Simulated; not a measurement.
# The perfect (7,0) C nanotube, part 2 of 3

Wanted: the relaxed geometry and the bands of the (7,0) C nanotube.

DFT PBE, plane waves, PAW; relaxation of a wire's period (the session's first sound run).

So far. Step 2 (Relaxing the period): The cell's length comes to 4.269 Å with spin left out.

### 3. Bands of the perfect wire

This step: DFT PBE, plane waves, PAW; bands of a perfect wire.

At the relaxed period the bands are computed along the axis; those that cross an energy going forward count the channels that a perfect wire would open there.

Contents of input.yaml:

```yaml
crystal:
  lattice:
    - [12.28, 0.0, 0.0]
    - [0.0, 12.143, 0.0]
    - [0.0, 0.0, 4.2692115103]
  atoms:
    - { symbol: C, position: [0.29483642, 0.599906309, 0.000547237] }
    - { symbol: C, position: [0.29483642, 0.400077956, 0.000547237] }
    - { symbol: C, position: [0.449335376, 0.72450122, 0.000543399] }
    - { symbol: C, position: [0.449335376, 0.275483045, 0.000543399] }
    - { symbol: C, position: [0.641980199, 0.68002077, 0.000538234] }
    - { symbol: C, position: [0.641980199, 0.319963495, 0.000538234] }
    - { symbol: C, position: [0.727743968, 0.499992133, 0.000539212] }
    - { symbol: C, position: [0.29483642, 0.599906309, 0.332786096] }
    - { symbol: C, position: [0.29483642, 0.400077956, 0.332786096] }
    - { symbol: C, position: [0.449335376, 0.72450122, 0.332789934] }
    - { symbol: C, position: [0.449335376, 0.275483045, 0.332789934] }
    - { symbol: C, position: [0.641980199, 0.68002077, 0.332795099] }
    - { symbol: C, position: [0.641980199, 0.319963495, 0.332795099] }
    - { symbol: C, position: [0.727743968, 0.499992133, 0.332794121] }
    - { symbol: C, position: [0.272273069, 0.499992133, 0.500539212] }
    - { symbol: C, position: [0.358036838, 0.68002077, 0.500538234] }
    - { symbol: C, position: [0.358036838, 0.319963495, 0.500538234] }
    - { symbol: C, position: [0.550681662, 0.72450122, 0.500543399] }
    - { symbol: C, position: [0.550681662, 0.275483045, 0.500543399] }
    - { symbol: C, position: [0.705180618, 0.599906309, 0.500547237] }
    - { symbol: C, position: [0.705180618, 0.400077956, 0.500547237] }
    - { symbol: C, position: [0.272273069, 0.499992133, 0.832794121] }
    - { symbol: C, position: [0.358036838, 0.68002077, 0.832795099] }
    - { symbol: C, position: [0.358036838, 0.319963495, 0.832795099] }
    - { symbol: C, position: [0.550681662, 0.72450122, 0.832789934] }
    - { symbol: C, position: [0.550681662, 0.275483045, 0.832789934] }
    - { symbol: C, position: [0.705180618, 0.599906309, 0.832786096] }
    - { symbol: C, position: [0.705180618, 0.400077956, 0.832786096] }
kpoints:
  mp_grid: { grid: [1, 1, 19] }
  band_path: { path: ["Γ", Z], npoints: 90 }
scf:
  occupations: { method: fermi_dirac, width: 0.05 }
hamiltonian:
  xc: pbe
output:
  dos: { e_range: [-5, 4] }
  write_potential: true
  write_density: true
  volumetric_format: npy
```

Started as:

```sh
$ dft run input.yaml --threads 4 --pin off --max-ram 16384MiB --backend cpu --events-out ev --progress --plain --runs-dir out
```

Numbers of over 12 decimals in the logs are rounded to 6 here.

Log:

```text
[...]
Crystal: 28 atoms, lattice volume = 636.608 Å³
Basis set: ecut = 420 eV, 12415 PW (Γ)
Bands: 84, of which v1, the nominal top of the filled ones, is band 56 counted from 1 (55 counted from 0)
Symmetry: 8 space group operations
[...]
k-points: 10 of 19
[...]
SCF iter   1: F=—  HF=-7019.070927 eV  |F-HF|=—  |Δ(HF+E_count)|=         —  Δρ=3.40e-3  dr2=5.29e-2  ethr=1.77e-3  ⟨swp⟩=14.8  Hψ=6093  notcnv=0  defer=79
[...]
SCF iter   7: F=-7019.102297 eV  HF=-7019.102297 eV  |F-HF|=3.15e-8  |Δ(HF+E_count)|=   1.15e-7  Δρ=3.51e-6  dr2=6.87e-8  ethr=8.93e-11  ⟨swp⟩=20.5  Hψ=4986  notcnv=0
SCF 1 converged in 7 iterations: F = -7019.102297 eV  dr2 = 6.87e-8
[...]
NSCF: frozen V_eff on 91 k-points
WARN: The output density's exchange-correlation potential varies sharply where the density is thin. Do not read a vacuum level from v_tot or v_xc, or from such a field of the output density. On a cell that repeats whose density bears no net charge and no dipole along the vacuum's axis use v_es (v_loc + v_h of the components); under efield.dipole_correction with no amplitude use v_es + v_field, which holds any externa [...]
SCF converged after 7 iterations
Free energy (F): -7019.102297 eV
[...]
Internal energy: -7019.095668 eV  (E = F + TS)
E sigma→0 (E₀):  -7019.098982 eV
Entropy (-TS):   -0.006629 eV (-0.237 meV/atom)
Fermi energy:    -0.246107 eV
[...]
--- Band table (eV; the first three rows and the last of 10) ---
  k-point 0: bands = [... 52 lower, -1.0837, -1.0749, -0.3603, -0.3592, -0.1656, 0.4242, 0.4271, 0.4987, ... 24 higher]
  k-point 1: bands = [... 52 lower, -1.0947, -1.0863, -0.5691, -0.5679, -0.0306, 0.5592, 0.5621, 0.7042, ... 24 higher]
  k-point 2: bands = [... 52 lower, -1.1292, -1.1215, -0.9670, -0.9655, 0.3012, 0.8945, 0.8976, 1.0929, ... 24 higher]
  k-point 9: bands = [... 52 lower, -2.3322, -2.3312, -2.1308, -2.1297, 2.3819, 2.3987, 2.6101, 2.6261, ... 24 higher]
```

It took 78 s on 4 threads of Arm Neoverse V1, shared host; peak memory 2.8 GiB; 5.2 min of CPU time.

This step gave:

```
energy at zero smearing : -7019.0990 eV
band gap                : 0.1936 eV
```

The electronic bands at the labelled points (eV, zero at the Fermi level; v1 is the highest filled band, c1 the lowest empty one):

```tsv
point	v4	v3	v2	v1	c1	c2	c3	c4
Γ	-0.84	-0.83	-0.11	-0.11	0.08	0.67	0.67	0.74
Z	-1.99	-1.99	-1.98	-1.98	2.74	2.74	2.75	2.75
```

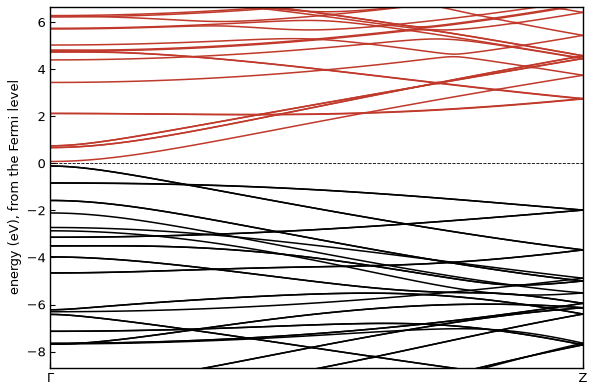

Electronic bands along the path; lines of filled and empty bands in two colours.

The gap is 0.194 eV, with spin left out.

The path shows a direct gap of 0.19 eV (valence top at Γ, conduction bottom at Γ).

### 4. At a strained period, period over the relaxed period 0.96, k-mesh 1×1×15

This step: DFT PBE, plane waves, PAW; relaxation at a fixed period.

The period is set to 0.96 times the relaxed one and the atoms relax within it: strain changes bond lengths and angles, which shifts the bands against each other. Against the first PBE run of this kind, the mesh along the wire has 15 points against 19.

The cell differs from the one that the last finished run ended in (c 4.269 → 4.098 Å).

input.yaml: that of step 3 with these lines changed.

```diff
@@ -4,3 +4,3 @@
     - [0.0, 12.143, 0.0]
-    - [0.0, 0.0, 4.2692115103]
+    - [0.0, 0.0, 4.0984430499]
   atoms:
@@ -35,3 +35,3 @@
 kpoints:
-  mp_grid: { grid: [1, 1, 19] }
+  mp_grid: { grid: [1, 1, 15] }
   band_path: { path: ["Γ", Z], npoints: 90 }
@@ -41,6 +41,6 @@
   xc: pbe
+relax:
+  max_steps: 40
+  f_tol: 0.02
 output:
-  dos: { e_range: [-5, 4] }
-  write_potential: true
-  write_density: true
-  volumetric_format: npy
+  stress: true
```

Log:

```text
Warning: output.stress: scf.convergence.dr2_threshold = 1e-7 eV (the SCF's general default) is looser than the 2.8e-9 eV advised for a printed stress (1e-10 eV for each atom of the cell: 28). What an SCF threshold leaves in a stress goes as its square root, and in the free energy as the threshold itself, and one threshold admits the most on a small cell: [figures from the program's tests cut] Every solve of this run  [...]
[...]
Crystal: 28 atoms, lattice volume = 611.144 Å³
Basis set: ecut = 420 eV, 11901 PW (Γ), exchange–correlation on 180×180×60 points (8 copies of the dense FFT grid, shifted against one another)
Bands: 84, of which v1, the nominal top of the filled ones, is band 56 counted from 1 (55 counted from 0)
Symmetry: 8 space group operations
[...]
k-points: 8 of 15
[...]
SCF iter   1: F=—  HF=-7017.655780 eV  |F-HF|=—  |Δ(HF+E_count)|=         —  Δρ=4.58e-3  dr2=9.33e-2  ethr=1.77e-3  ⟨swp⟩=13.2  Hψ=4852  notcnv=0  defer=73
[...]
SCF iter   6: F=-7017.695122 eV  HF=-7017.695122 eV  |F-HF|=3.87e-7  |Δ(HF+E_count)|=   1.07e-5  Δρ=4.48e-6  dr2=4.66e-7  ethr=8.93e-9  ⟨swp⟩=5.0  Hψ=2301  notcnv=0
SCF 1 converged in 6 iterations: F = -7017.695122 eV  dr2 = 4.66e-7
[...]
relax step   1: F+E_penalty+E_count = -7017.69512203 eV  Δ(F+E_penalty+E_count) = +0.000e0 eV  max|allowed force component| = 6.618e-1 eV/Å  Δτ_max = 0.0000 Å  (6 SCF iters, dr2 threshold 1.00e-5 eV, accepted)
[...]
SCF iter   5: F=-7017.810218 eV  HF=-7017.810218 eV  |F-HF|=2.02e-7  |Δ(HF+E_count)|=   5.70e-6  Δρ=5.65e-6  dr2=2.74e-7  ethr=4.77e-9  ⟨swp⟩=4.0  Hψ=2039  notcnv=0
SCF 2 converged in 5 iterations: F = -7017.810218 eV  dr2 = 2.74e-7
[...]
relax step   2: F+E_penalty+E_count = -7017.81021796 eV  Δ(F+E_penalty+E_count) = -1.151e-1 eV  max|allowed force component| = 2.871e-1 eV/Å  Δτ_max = 0.0213 Å  (5 SCF iters, dr2 threshold 2.74e-5 eV, accepted)
SCF iter   1: F=—  HF=-7017.831665 eV  |F-HF|=—  |Δ(HF+E_count)|=         —  Δρ=1.99e-3  dr2=2.02e-2  ethr=2.07e-4  ⟨swp⟩=3.5  Hψ=1407  notcnv=0  defer=145
[...]
SCF iter   5: F=-7017.826249 eV  HF=-7017.826249 eV  |F-HF|=7.81e-8  |Δ(HF+E_count)|=   1.45e-6  Δρ=3.20e-6  dr2=1.07e-7  ethr=8.12e-10  ⟨swp⟩=4.0  Hψ=2045  notcnv=0
SCF 3 converged in 5 iterations: F = -7017.826249 eV  dr2 = 1.07e-7
[...]
relax step   3: F+E_penalty+E_count = -7017.82624869 eV  Δ(F+E_penalty+E_count) = -1.603e-2 eV  max|allowed force component| = 1.557e-2 eV/Å  Δτ_max = 0.0085 Å  (5 SCF iters, dr2 threshold 5.15e-6 eV, accepted)
[...]
SCF iter   3: F=-7017.826249 eV  HF=-7017.826249 eV  |F-HF|=3.09e-11  |Δ(HF+E_count)|=   4.90e-8  Δρ=2.46e-7  dr2=5.48e-10  ethr=8.93e-11  ⟨swp⟩=3.0  Hψ=2194  notcnv=0
SCF 4 converged in 3 iterations: F = -7017.826249 eV  dr2 = 5.48e-10
relax step   4: F+E_penalty+E_count = -7017.82624875 eV  Δ(F+E_penalty+E_count) = -6.128e-8 eV  max|allowed force component| = 1.554e-2 eV/Å  Δτ_max = 0.0000 Å  (3 SCF iters, accepted)
[...]
the band table was solved once a step of the walk had ended and its energy, with any forces and stress, was formed, with the checks that follow a solve (4788 applications of the Hamiltonian). They found nothing against the state; the energy, forces and stress were not computed again (output.eigenvalues in the input reference)
[...]
SCF converged after 3 iterations
Free energy (F): -7017.826249 eV
[...]
Internal energy: -7017.810343 eV  (E = F + TS)
E sigma→0 (E₀):  -7017.818296 eV
Entropy (-TS):   -0.015906 eV (-0.568 meV/atom)
Fermi energy:    0.139308 eV
[...]
--- Forces (eV/Å), atoms counted from 1 ---
  atom   1  C     -0.00032876     0.00107286     0.01542066
  atom   2  C     -0.00032876    -0.00107286     0.01542066
  atom   3  C     -0.00073204     0.00062194     0.01553995
  atom   4  C     -0.00073204    -0.00062194     0.01553995
  atom   5  C      0.00067355     0.00067844     0.01448075
  atom   6  C      0.00067355    -0.00067844     0.01448075
  atom   7  C      0.00061872     0.00000000     0.01539303
  atom   8  C     -0.00032876     0.00107286    -0.01542066
  atom   9  C     -0.00032876    -0.00107286    -0.01542066
  atom  10  C     -0.00073204     0.00062194    -0.01553995
  atom  11  C     -0.00073204    -0.00062194    -0.01553995
  atom  12  C      0.00067355     0.00067844    -0.01448075
  atom  13  C      0.00067355    -0.00067844    -0.01448075
  atom  14  C      0.00061872    -0.00000000    -0.01539303
  atom  15  C     -0.00061872     0.00000000     0.01539303
  atom  16  C     -0.00067355     0.00067844     0.01448075
  atom  17  C     -0.00067355    -0.00067844     0.01448075
  atom  18  C      0.00073204     0.00062194     0.01553995
  atom  19  C      0.00073204    -0.00062194     0.01553995
  atom  20  C      0.00032876     0.00107286     0.01542066
  atom  21  C      0.00032876    -0.00107286     0.01542066
  atom  22  C     -0.00061872    -0.00000000    -0.01539303
  atom  23  C     -0.00067355     0.00067844    -0.01448075
  atom  24  C     -0.00067355    -0.00067844    -0.01448075
  atom  25  C      0.00073204     0.00062194    -0.01553995
  atom  26  C      0.00073204    -0.00062194    -0.01553995
  atom  27  C      0.00032876     0.00107286    -0.01542066
  atom  28  C      0.00032876    -0.00107286    -0.01542066
  max |Σ_I F_I| component: 6.94e-18 eV/Å
--- Stress (GPa, compression-positive) ---
        0.002865      -0.000000      -0.000000
       -0.000000       0.012479       0.000000
       -0.000000       0.000000      16.364208
  P = ⅓ Tr σ = 5.4599 GPa (54.599 kbar)
--- Band table (eV; the first three rows and the last of 8) ---
  k-point 0: bands = [... 52 lower, -1.1715, -1.1626, -0.0389, 0.1766, 0.1778, 0.5176, 0.5203, 0.5366, ... 24 higher]
  k-point 1: bands = [... 52 lower, -1.1828, -1.1743, -0.2862, -0.2845, 0.2104, 0.7913, 0.7937, 0.9647, ... 24 higher]
  k-point 2: bands = [... 52 lower, -1.2208, -1.2134, -0.8900, -0.8882, 0.7230, 1.3245, 1.3276, 1.5261, ... 24 higher]
  k-point 7: bands = [... 52 lower, -2.3635, -2.3625, -2.0947, -2.0934, 2.5694, 2.5874, 2.8703, 2.8869, ... 24 higher]
--- Relaxed structure (4 steps of the walk, 4 accepted, 0 SCFs on fresh bases) ---
  F+E_penalty+E_count = -7017.82624875 eV   max|allowed force component| = 1.554e-2 eV/Å
  atoms:
    - { symbol: C, position: [0.292766, 0.600925, -0.00104753] }
    - { symbol: C, position: [0.292766, 0.399060, -0.00104753] }
    - { symbol: C, position: [0.448818, 0.726827, -0.00104462] }
    - { symbol: C, position: [0.448818, 0.273157, -0.00104462] }
    - { symbol: C, position: [0.643419, 0.681868, -0.00104863] }
    - { symbol: C, position: [0.643419, 0.318116, -0.00104863] }
    - { symbol: C, position: [0.730040, 0.499992, -0.00105366] }
    - { symbol: C, position: [0.292766, 0.600925, 0.334381] }
    - { symbol: C, position: [0.292766, 0.399060, 0.334381] }
    - { symbol: C, position: [0.448818, 0.726827, 0.334378] }
    - { symbol: C, position: [0.448818, 0.273157, 0.334378] }
    - { symbol: C, position: [0.643419, 0.681868, 0.334382] }
    - { symbol: C, position: [0.643419, 0.318116, 0.334382] }
    - { symbol: C, position: [0.730040, 0.499992, 0.334387] }
    - { symbol: C, position: [0.269977, 0.499992, 0.498946] }
    - { symbol: C, position: [0.356598, 0.681868, 0.498951] }
    - { symbol: C, position: [0.356598, 0.318116, 0.498951] }
    - { symbol: C, position: [0.551199, 0.726827, 0.498955] }
    - { symbol: C, position: [0.551199, 0.273157, 0.498955] }
    - { symbol: C, position: [0.707251, 0.600925, 0.498952] }
    - { symbol: C, position: [0.707251, 0.399060, 0.498952] }
    - { symbol: C, position: [0.269977, 0.499992, 0.834387] }
    - { symbol: C, position: [0.356598, 0.681868, 0.834382] }
    - { symbol: C, position: [0.356598, 0.318116, 0.834382] }
    - { symbol: C, position: [0.551199, 0.726827, 0.834378] }
    - { symbol: C, position: [0.551199, 0.273157, 0.834378] }
    - { symbol: C, position: [0.707251, 0.600925, 0.834381] }
    - { symbol: C, position: [0.707251, 0.399060, 0.834381] }
```

The job ended after 89 s (4 threads; peak memory 2.8 GiB).

Step by step:

```tsv
step	energy less that of the first step (eV)	largest force component (eV/Å)
1	0.0000	0.6618
2	-0.1151	0.2871
3	-0.1311	0.0156
4	-0.1311	0.0155
```

The run keeps the 8 symmetry operations that it works with, so distortions that break them were not tested.

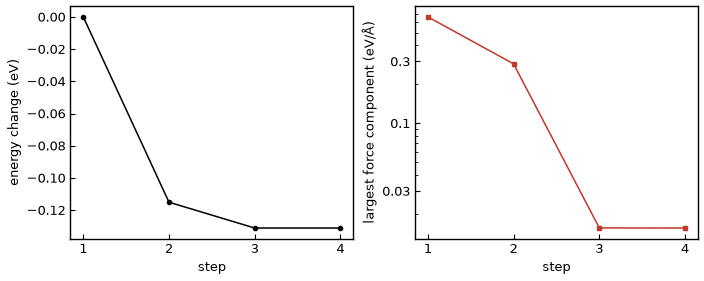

Energy and largest force along the relaxation.

The atoms that moved most (Å):

```tsv
atom	dx	dy	dz	length
C10	-0.006	0.028	0.007	0.030
C3	-0.006	0.028	-0.007	0.030
C18	0.006	0.028	-0.007	0.030
C25	0.006	0.028	0.007	0.030
C11	-0.006	-0.028	0.007	0.030
C4	-0.006	-0.028	-0.007	0.030
C19	0.006	-0.028	-0.007	0.030
C26	0.006	-0.028	0.007	0.030
```

Final coordinates:

```xyz
28
Lattice="12.2800 0.0000 0.0000 0.0000 12.1430 0.0000 0.0000 0.0000 4.0984" Properties=species:S:1:pos:R:3
C     3.5952    7.2970   -0.0043
C     3.5952    4.8458   -0.0043
C     5.5115    8.8259   -0.0043
C     5.5115    3.3169   -0.0043
C     7.9012    8.2799   -0.0043
C     7.9012    3.8629   -0.0043
C     8.9649    6.0714   -0.0043
C     3.5952    7.2970    1.3704
C     3.5952    4.8458    1.3704
C     5.5115    8.8259    1.3704
C     5.5115    3.3169    1.3704
C     7.9012    8.2799    1.3704
C     7.9012    3.8629    1.3704
C     8.9649    6.0714    1.3705
C     3.3153    6.0714    2.0449
C     4.3790    8.2799    2.0449
C     4.3790    3.8629    2.0449
C     6.7687    8.8259    2.0449
C     6.7687    3.3169    2.0449
C     8.6850    7.2970    2.0449
C     8.6850    4.8458    2.0449
C     3.3153    6.0714    3.4197
C     4.3790    8.2799    3.4197
C     4.3790    3.8629    3.4197
C     6.7687    8.8259    3.4197
C     6.7687    3.3169    3.4197
C     8.6850    7.2970    3.4197
C     8.6850    4.8458    3.4197
```

Numbers from this step:

- energy at zero smearing: -7017.8183 eV
- band gap: 0 eV

The electronic bands at the labelled points (eV, zero at the Fermi level; # counts the bands kept):

```tsv
point	#31	#32	#33	#34	#35	#36	#37	#38
Γ	-1.31	-1.30	-0.18	0.04	0.04	0.38	0.38	0.40
Z	-2.37	-2.37	-2.37	-2.37	2.57	2.57	2.59	2.59
```

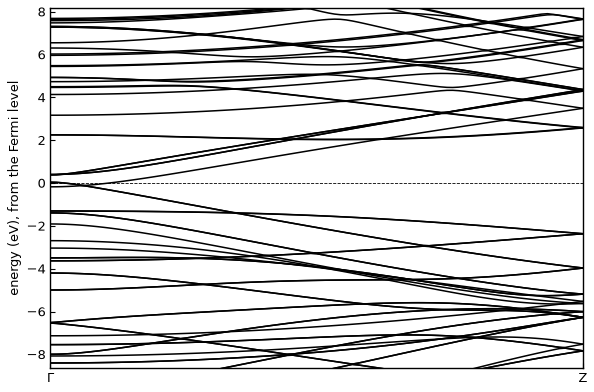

Electronic bands along the path.

Bands cross the Fermi level, where there was a gap of 0.194 eV under PBE at the relaxed period.

### 5. Strain along the wire, period over the relaxed period 0.98, k-mesh 1×1×15

The period is set to 0.98 times the relaxed one and the atoms relax within it: strain changes bond lengths and angles, which shifts the bands against each other. Against the first PBE run of this kind, the mesh along the wire has 15 points against 19.

The cell differs from the one that the last finished run ended in (c 4.098 → 4.184 Å).

input.yaml: that of step 4 with these lines changed.

```diff
@@ -4,3 +4,3 @@
     - [0.0, 12.143, 0.0]
-    - [0.0, 0.0, 4.0984430499]
+    - [0.0, 0.0, 4.1838272801]
   atoms:
```

Log:

```text
[...]
Crystal: 28 atoms, lattice volume = 623.876 Å³
Basis set: ecut = 420 eV, 12177 PW (Γ), exchange–correlation on 180×180×60 points (8 copies of the dense FFT grid, shifted against one another)
Bands: 84, of which v1, the nominal top of the filled ones, is band 56 counted from 1 (55 counted from 0)
Symmetry: 8 space group operations
[...]
- { symbol: C, position: [0.642662, 0.319088, -0.00011156] }
    - { symbol: C, position: [0.728835, 0.499992, -0.000112725] }
    - { symbol: C, position: [0.293854, 0.600390, 0.333439] }
[...]
- { symbol: C, position: [0.550927, 0.725601, 0.833440] }
    - { symbol: C, position: [0.550927, 0.274383, 0.833440] }
    - { symbol: C, position: [0.706163, 0.600390, 0.833439] }
    - { symbol: C, position: [0.706163, 0.399594, 0.833439] }
[key lines of the parts left out:]
SCF converged after 2 iterations
Free energy (F): -7018.788439 eV
Fermi energy:    -0.065471 eV
P = ⅓ Tr σ = 2.6259 GPa (26.259 kbar)
```

Run time: 91 s. Hardware: 4 threads; peak memory 2.8 GiB.

The steps of the relaxation:

```tsv
step	energy less that of the first step (eV)	largest force component (eV/Å)
1	0.0000	0.2690
2	-0.0236	0.1170
3	-0.0264	0.0183
4	-0.0264	0.0183
```

Forces are held to the 8 operations that the run works with; a distortion that breaks them can't arise in this run.

The atoms that moved most (Å):

```tsv
atom	dx	dy	dz	length
C3	-0.003	0.013	-0.003	0.014
C10	-0.003	0.013	0.003	0.014
C25	0.003	0.013	0.003	0.014
C18	0.003	0.013	-0.003	0.014
C4	-0.003	-0.013	-0.003	0.014
C11	-0.003	-0.013	0.003	0.014
C26	0.003	-0.013	0.003	0.014
C19	0.003	-0.013	-0.003	0.014
```

Final coordinates:

```xyz
28
Lattice="12.2800 0.0000 0.0000 0.0000 12.1430 0.0000 0.0000 0.0000 4.1838" Properties=species:S:1:pos:R:3
C     3.6085    7.2905   -0.0004
C     3.6085    4.8523   -0.0004
C     5.5148    8.8110   -0.0004
C     5.5148    3.3318   -0.0004
C     7.8919    8.2681   -0.0005
C     7.8919    3.8747   -0.0005
C     8.9501    6.0714   -0.0005
C     3.6085    7.2905    1.3951
C     3.6085    4.8523    1.3951
C     5.5148    8.8110    1.3951
C     5.5148    3.3318    1.3951
C     7.8919    8.2681    1.3951
C     7.8919    3.8747    1.3951
C     8.9501    6.0714    1.3951
C     3.3301    6.0714    2.0914
C     4.3883    8.2681    2.0914
C     4.3883    3.8747    2.0914
C     6.7654    8.8110    2.0915
C     6.7654    3.3318    2.0915
C     8.6717    7.2905    2.0915
C     8.6717    4.8523    2.0915
C     3.3301    6.0714    3.4870
C     4.3883    8.2681    3.4870
C     4.3883    3.8747    3.4870
C     6.7654    8.8110    3.4870
C     6.7654    3.3318    3.4870
C     8.6717    7.2905    3.4870
C     8.6717    4.8523    3.4870
```

The electronic bands at the labelled points (eV, zero at the Fermi level; # counts the bands kept):

```tsv
point	#31	#32	#33	#34	#35	#36	#37	#38
Γ	-1.06	-1.05	-0.04	-0.03	-0.03	0.54	0.55	0.57
Z	-2.17	-2.17	-2.17	-2.17	2.67	2.67	2.69	2.69
```

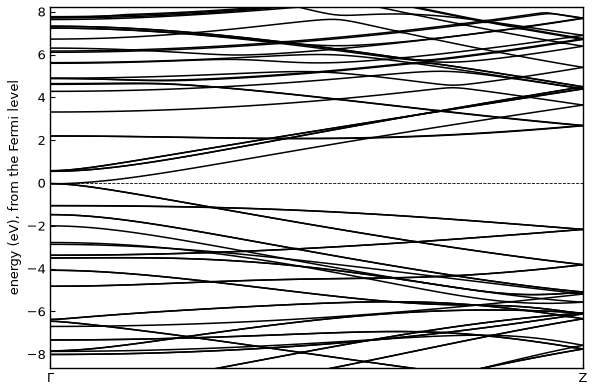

Electronic bands along the path.

Bands cross the Fermi level, where there was a gap of 0.194 eV under PBE at the relaxed period.

(Part 2 of 3 ends here.)

[Logs are printed without paths, hosts, clocks, repeated set-up lines and the standing remarks that a program may print on its own settings, such as how far it seeks lower states.]

[Hosts, paths, dates, database ids (printed as entryN), source tags and the programs' standing remarks are cut or masked in the printed files.]
